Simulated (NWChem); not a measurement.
# CH8AlBS: single-point calculation

The run: single-point calculation of CH8AlBS. Method and program: BLYP/3-21G, RKS, dispersion D3(BJ) (NWChem 7.3.0).

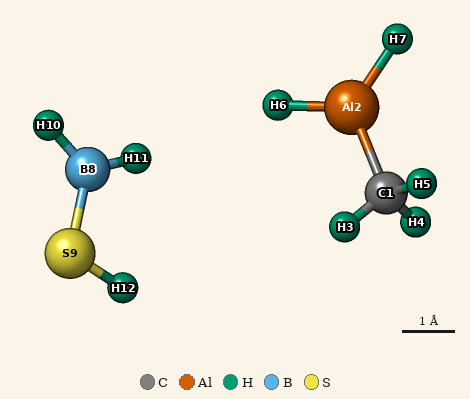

*The structure (ball-and-stick view, seen at a tilt; atoms are numbered from 1 in the order of the input). Sticks mark near contacts.*

Bond lengths as drawn: Al–C 1.95 Å, Al–H 1.59 Å, B–H 1.19 Å, B–S 1.76 Å, C–H 1.09 to 1.10 Å and H–S 1.34 Å.

Input file
```
start geom
title "CH8AlBS BLYP"
memory total 2200 mb

geometry units angstroms noautosym nocenter noautoz
 C     -0.457230    -0.685900    -0.348960
 Al     0.554170     0.788000     0.431240
 H     -1.071830    -1.209900     0.387340
 H     -1.143130    -0.296700    -1.111660
 H      0.184670    -1.415800    -0.849060
 H      0.007270     1.559000     1.709940
 H      1.926070     1.261300    -0.218860
 B     -2.365500     2.432840     4.899080
 S     -3.634190     1.219120     5.076260
 H     -1.625660     2.549150     5.826030
 H     -2.266290     3.087610     3.910060
 H     -4.243130     1.368080     3.887110
end

basis spherical bse
 * library 3-21G
end

dft
 xc becke88 lyp
 disp vdw 4
 grid fine
 convergence energy 1e-08
 maxiter 100
 mulliken
 noprint "final vectors analysis"
end

task dft energy
```

Run as:
```bash
nwchem geom.nw > geom.out
```

Output
```
Northwest Computational Chemistry Package (NWChem) 7.3.0
             --------------------------------------------------------

           Job information
           ---------------

    nwchem branch   = 7.3.0
    use scalapack   = T
    input           = geom.nw
    prefix          = geom.
    data base       = ./geom.db
    status          = startup
    nproc           =        1

           Memory information
           ------------------

    heap     =     72089600 doubles =      550.0 Mbytes
    stack    =     72089597 doubles =      550.0 Mbytes
    global   =    144179200 doubles =     1100.0 Mbytes (distinct from heap & stack)
    total    =    288358397 doubles =     2200.0 Mbytes
    verify   = yes
    hardfail = no

           Directory information
           ---------------------

  0 permanent = .
  0 scratch   = .

                                NWChem Input Module
                                -------------------

                                   CH8AlBS BLYP
                                   ------------

 Scaling coordinates for geometry "geometry" by  1.889725989
 (inverse scale =  0.529177249)

                             Geometry "geometry" -> ""
                             -------------------------

 Output coordinates in angstroms (scale by  1.889725989 to convert to a.u.)

  No.       Tag          Charge          X              Y              Z
 ---- ---------------- ---------- -------------- -------------- --------------
    1 C                    6.0000    -0.45723000    -0.68590000    -0.34896000
    2 Al                  13.0000     0.55417000     0.78800000     0.43124000
    3 H                    1.0000    -1.07183000    -1.20990000     0.38734000
    4 H                    1.0000    -1.14313000    -0.29670000    -1.11166000
    5 H                    1.0000     0.18467000    -1.41580000    -0.84906000
    6 H                    1.0000     0.00727000     1.55900000     1.70994000
    7 H                    1.0000     1.92607000     1.26130000    -0.21886000
    8 B                    5.0000    -2.36550000     2.43284000     4.89908000
    9 S                   16.0000    -3.63419000     1.21912000     5.07626000
   10 H                    1.0000    -1.62566000     2.54915000     5.82603000
   11 H                    1.0000    -2.26629000     3.08761000     3.91006000
   12 H                    1.0000    -4.24313000     1.36808000     3.88711000

      Atomic Mass
      -----------

      C                 12.000000
      Al                26.981540
      H                  1.007825
      B                 11.009310
      S                 31.972070

 Effective nuclear repulsion energy (a.u.)     142.9728428490

            Nuclear Dipole moment (a.u.)
            ----------------------------
        X                 Y               Z
 ---------------- ---------------- ----------------
  -139.3592414251    84.4735106895   231.9994297413

            XYZ format geometry
            -------------------
    12
 geometry
 C                    -0.45723000    -0.68590000    -0.34896000
 Al                    0.55417000     0.78800000     0.43124000
 H                    -1.07183000    -1.20990000     0.38734000
 H                    -1.14313000    -0.29670000    -1.11166000
 H                     0.18467000    -1.41580000    -0.84906000
 H                     0.00727000     1.55900000     1.70994000
 H                     1.92607000     1.26130000    -0.21886000
 B                    -2.36550000     2.43284000     4.89908000
 S                    -3.63419000     1.21912000     5.07626000
 H                    -1.62566000     2.54915000     5.82603000
 H                    -2.26629000     3.08761000     3.91006000
 H                    -4.24313000     1.36808000     3.88711000

 ==============================================================================
                                internuclear distances
 ------------------------------------------------------------------------------
       center one      |      center two      | atomic units |  angstroms
 ------------------------------------------------------------------------------
    2 Al               |   1 C                |     3.68570  |     1.95039
    3 H                |   1 C                |     2.06530  |     1.09291
    4 H                |   1 C                |     2.07323  |     1.09711
    5 H                |   1 C                |     2.06568  |     1.09311
    6 H                |   2 Al               |     3.00497  |     1.59016
    7 H                |   2 Al               |     3.00505  |     1.59021
    9 S                |   8 B                |     3.33476  |     1.76468
   10 H                |   8 B                |     2.25197  |     1.19169
   11 H                |   8 B                |     2.24927  |     1.19026
   12 H                |   9 S                |     2.54031  |     1.34427
 ------------------------------------------------------------------------------
                         number of included internuclear distances:         10
 ==============================================================================

 ==============================================================================
                                 internuclear angles
 ------------------------------------------------------------------------------
        center 1       |       center 2       |       center 3       |  degrees
 ------------------------------------------------------------------------------
    2 Al               |   1 C                |   3 H                |   112.61
    2 Al               |   1 C                |   4 H                |   109.52
    2 Al               |   1 C                |   5 H                |   112.53
    3 H                |   1 C                |   4 H                |   106.67
    3 H                |   1 C                |   5 H                |   108.56
    4 H                |   1 C                |   5 H                |   106.62
    1 C                |   2 Al               |   6 H                |   120.65
    1 C                |   2 Al               |   7 H                |   120.58
    6 H                |   2 Al               |   7 H                |   118.76
    9 S                |   8 B                |  10 H                |   115.81
    9 S                |   8 B                |  11 H                |   121.45
   10 H                |   8 B                |  11 H                |   122.74
    8 B                |   9 S                |  12 H                |    99.24
 ------------------------------------------------------------------------------
                            number of included internuclear angles:         13
 ==============================================================================

 Summary of "ao basis" -> "" (spherical)
 ------------------------------------------------------------------------------
       Tag                 Description            Shells   Functions and Types
 ---------------- ------------------------------  ------  ---------------------
 *                           3-21G                    on all atoms

                                 NWChem DFT Module
                                 -----------------

                                   CH8AlBS BLYP

                      Basis "ao basis" -> "ao basis" (spherical)
                      -----
  [basis functions not shown]

 Summary of "ao basis" -> "ao basis" (spherical)
 ------------------------------------------------------------------------------
       Tag                 Description            Shells   Functions and Types
 ---------------- ------------------------------  ------  ---------------------
 C                           3-21G                   5        9   3s2p
 Al                          3-21G                   7       13   4s3p
 H                           3-21G                   2        2   2s
 B                           3-21G                   5        9   3s2p
 S                           3-21G                   7       13   4s3p

 Summary of "ao basis" -> "ao basis" (spherical)
 ------------------------------------------------------------------------------
       Tag                 Description            Shells   Functions and Types
 ---------------- ------------------------------  ------  ---------------------
 C                           3-21G                   5        9   3s2p
 Al                          3-21G                   7       13   4s3p
 H                           3-21G                   2        2   2s
 B                           3-21G                   5        9   3s2p
 S                           3-21G                   7       13   4s3p

  Caching 1-el integrals
  itol2e modified to match energy
  convergence criterion.
  tol_rho modified to match energy
  convergence criterion.

            General Information
            -------------------
          SCF calculation type: DFT
          Wavefunction type:  closed shell.
          No. of atoms     :    12
          No. of electrons :    48
           Alpha electrons :    24
            Beta electrons :    24
          Charge           :     0
          Spin multiplicity:     1
          Use of symmetry is: off; symmetry adaption is: off
          Maximum number of iterations: 100
          AO basis - number of functions:    60
                     number of shells:    40
          Convergence on energy requested:  1.00D-08
          Convergence on density requested:  1.00D-05
          Convergence on gradient requested:  5.00D-04

              XC Information
              --------------
                    Becke 1988 Exchange Functional  1.000
              Lee-Yang-Parr Correlation Functional  1.000

             Grid Information
             ----------------
          Grid used for XC integration:  fine
          Radial quadrature: Mura-Knowles
          Angular quadrature: Lebedev.
          Tag              B.-S. Rad. Rad. Pts. Rad. Cut. Ang. Pts.
          ---              ---------- --------- --------- ---------
          C                   0.70       70          15.0       590
          Al                  1.25      123          14.0       770
          H                   0.35       60          15.0       590
          B                   0.85       70          15.0       590
          S                   1.00      123          16.0       770
          Grid pruning is: on
          Number of quadrature shells:   866
          Spatial weights used:  Erf1

          Convergence Information
          -----------------------
          Convergence aids based upon iterative change in
          total energy or number of iterations.
          Levelshifting, if invoked, occurs when the
          HOMO/LUMO gap drops below (HL_TOL):  1.00D-02
          DIIS, if invoked, will attempt to extrapolate
          using up to (NFOCK): 10 stored Fock matrices.

                    Damping( 0%)  Levelshifting(0.5)       DIIS
                  --------------- ------------------- ---------------
          dE  on:    start            ASAP                start
          dE off:    2 iters        100 iters           100 iters

      Screening Tolerance Information
      -------------------------------
          Density screening/tol_rho:  1.00D-11
          AO Gaussian exp screening on grid/accAOfunc:  18
          CD Gaussian exp screening on grid/accCDfunc:  20
          XC Gaussian exp screening on grid/accXCfunc:  20
          Schwarz screening/accCoul:  1.00D-09

      Dispersion Parameters
      ---------------------

           DFT-D3BJ Model
          s6 scale factor  :        1.000000000000
          s8 scale factor  :        2.699600000000
          a1 parameter     :        0.429800000000
          a2 parameter     :        4.235900000000
              vdW contrib  :       -0.012709741134

      Superposition of Atomic Density Guess
      -------------------------------------

 Sum of atomic energies:        -701.92109075

      Non-variational initial energy
      ------------------------------

 Total energy =    -703.255097
 1-e energy   =   -1252.944291
 2-e energy   =     406.716351
 HOMO         =      -0.337145
 LUMO         =      -0.002983

   Time after variat. SCF:      0.1

     ---------------------------------------------
      Total Density - Mulliken Population Analysis
     ---------------------------------------------

    Atom       Charge   Shell Charges
 -----------   ------   -------------------------------------------------------
    1 C    6     7.32   1.99  0.40  1.67  1.21  2.06
    2 Al  13    12.04   2.00  1.98  5.87  0.68  0.79  0.43  0.28
    3 H    1     0.72   0.41  0.31
    4 H    1     0.71   0.40  0.31
    5 H    1     0.72   0.41  0.31
    6 H    1     1.25   0.40  0.84
    7 H    1     1.25   0.40  0.84
    8 B    5     4.97   1.99  0.47  1.02  0.79  0.70
    9 S   16    16.31   2.00  1.96  5.89  1.02  2.52  0.88  2.04
   10 H    1     0.99   0.44  0.54
   11 H    1     0.98   0.44  0.54
   12 H    1     0.75   0.35  0.40
   Time prior to 1st pass:      0.1

 Grid_pts file          = ./geom.gridpts.0
 Record size in doubles =  12289        No. of grid_pts per rec  =   3070
 Max. records in memory =    240        Max. recs in file   = *********

           Memory utilization after 1st SCF pass:
           Heap Space remaining (MW):       35.58            35582264
          Stack Space remaining (MW):       72.09            72088956

   convergence    iter        energy       DeltaE   RMS-Dens  Diis-err    time
 ---------------- ----- ----------------- --------- --------- ---------  ------
 d= 0,ls=0.0,diis     1   -704.5569038287 -8.48D+02  1.75D-02  4.82D-01     0.8
 d= 0,ls=0.0,diis     2   -704.5736013629 -1.67D-02  1.27D-02  2.53D-01     1.2
 d= 0,ls=0.0,diis     3   -704.5960191142 -2.24D-02  5.91D-03  1.20D-01     1.7
 d= 0,ls=0.0,diis     4   -704.6168910803 -2.09D-02  1.07D-03  2.18D-03     2.2
 d= 0,ls=0.0,diis     5   -704.6172599407 -3.69D-04  2.69D-04  2.03D-04     2.7
  Resetting Diis
 d= 0,ls=0.0,diis     6   -704.6172864404 -2.65D-05  7.85D-05  3.24D-05     3.2
 d= 0,ls=0.0,diis     7   -704.6172913373 -4.90D-06  3.78D-05  5.35D-07     3.7
 d= 0,ls=0.0,diis     8   -704.6172912155  1.22D-07  2.09D-05  1.31D-06     4.2
 d= 0,ls=0.0,diis     9   -704.6172914415 -2.26D-07  3.61D-06  3.23D-08     4.6
 d= 0,ls=0.0,diis    10   -704.6172914471 -5.62D-09  9.54D-07  1.79D-09     5.1

         Total DFT energy =     -704.617291447143
      One electron energy =    -1255.874194746872
           Coulomb energy =      464.859385357164
    Exchange-Corr. energy =      -56.562615165258
 Nuclear repulsion energy =      142.972842848957

    Dispersion correction =       -0.012709741134

 Numeric. integr. density =       48.000000736923

     Total iterative time =      5.0s

     ---------------------------------------------
      Total Density - Mulliken Population Analysis
     ---------------------------------------------

    Atom       Charge   Shell Charges
 -----------   ------   -------------------------------------------------------
    1 C    6     6.93   1.99  0.36  1.67  1.17  1.75
    2 Al  13    12.34   2.00  1.98  5.86  0.72  1.08  0.39  0.32
    3 H    1     0.80   0.47  0.33
    4 H    1     0.80   0.46  0.34
    5 H    1     0.80   0.47  0.33
    6 H    1     1.17   0.42  0.75
    7 H    1     1.17   0.42  0.75
    8 B    5     5.21   1.98  0.43  1.31  0.75  0.74
    9 S   16    16.03   2.00  1.96  5.87  1.08  2.56  0.89  1.67
   10 H    1     0.93   0.46  0.46
   11 H    1     0.93   0.46  0.47
   12 H    1     0.91   0.46  0.45

     -------------------------------------------
      Total Density - Lowdin Population Analysis
     -------------------------------------------

    Atom       Charge   Shell Charges
 -----------   ------   -------------------------------------------------------
    1 C    6     6.55   1.97  0.43  1.57  0.63  1.95
    2 Al  13    12.57   2.00  1.97  5.81  0.61  1.13  0.46  0.61
    3 H    1     0.88   0.46  0.43
    4 H    1     0.88   0.45  0.43
    5 H    1     0.88   0.46  0.43
    6 H    1     1.12   0.44  0.68
    7 H    1     1.12   0.44  0.68
    8 B    5     5.23   1.98  0.42  1.22  0.53  1.09
    9 S   16    15.88   2.00  1.95  5.81  0.94  2.40  0.74  2.04
   10 H    1     0.98   0.45  0.52
   11 H    1     0.98   0.45  0.53
   12 H    1     0.92   0.45  0.47

 center of mass
 --------------
 x =  -2.96111573 y =   1.79995937 z =   4.98177146

 moments of inertia (a.u.)
 ------------------
        2206.821267199559         244.022072609045        1328.322514698341
         244.022072609045        3016.629904047616        -539.366521538046
        1328.322514698341        -539.366521538046        1374.633355695774

     Multipole analysis of the density
     ---------------------------------

     L   x y z        total         alpha         beta         nuclear
     -   - - -        -----         -----         ----         -------
     0   0 0 0     -0.000000    -24.000000    -24.000000     48.000000

     1   1 0 0     -0.330841     69.514200     69.514200   -139.359241
     1   0 1 0     -0.156075    -42.314793    -42.314793     84.473511
     1   0 0 1     -0.575358   -116.287394   -116.287394    231.999430

     2   2 0 0    -30.971224   -509.229026   -509.229026    987.486829
     2   1 1 0     -2.875489    186.463162    186.463162   -375.801813
     2   1 0 1      3.534352    686.671547    686.671547  -1369.808741
     2   0 2 0    -32.718475   -176.609884   -176.609884    320.501293
     2   0 1 1     -1.901246   -358.341524   -358.341524    714.781802
     2   0 0 2    -40.353125  -1100.186277  -1100.186277   2160.019428

 Task  times  cpu:        5.1s     wall:        5.1s
 Total times  cpu:        5.1s     wall:        5.1s
```

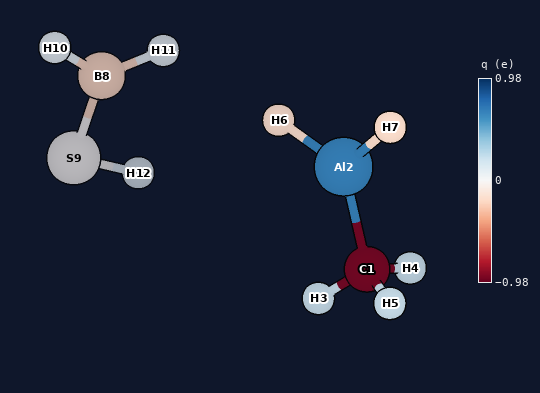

*Mulliken charges, as the colour of each atom (ball-and-stick view, seen at a tilt; atoms are numbered from 1 in the order of the input).*

By element: C −0.93, Al +0.66, H −0.17 to +0.20, B −0.21 and S −0.03 e.

Summary

```json
{"quantity": "outcome", "value": "converged"}
{"quantity": "total energy", "value": "−704.617291 hartree"}
{"quantity": "dispersion energy", "value": "−0.012710 hartree"}
{"quantity": "basis functions", "value": "60"}
{"quantity": "dipole moment", "value": "1.73 D"}
{"quantity": "hardware", "value": "1 thread of AMD EPYC (Zen 4), 16 GiB of memory available, shared host"}
{"quantity": "wall time", "value": "5.7 s"}
{"quantity": "peak memory", "value": "0.13 GiB"}
```
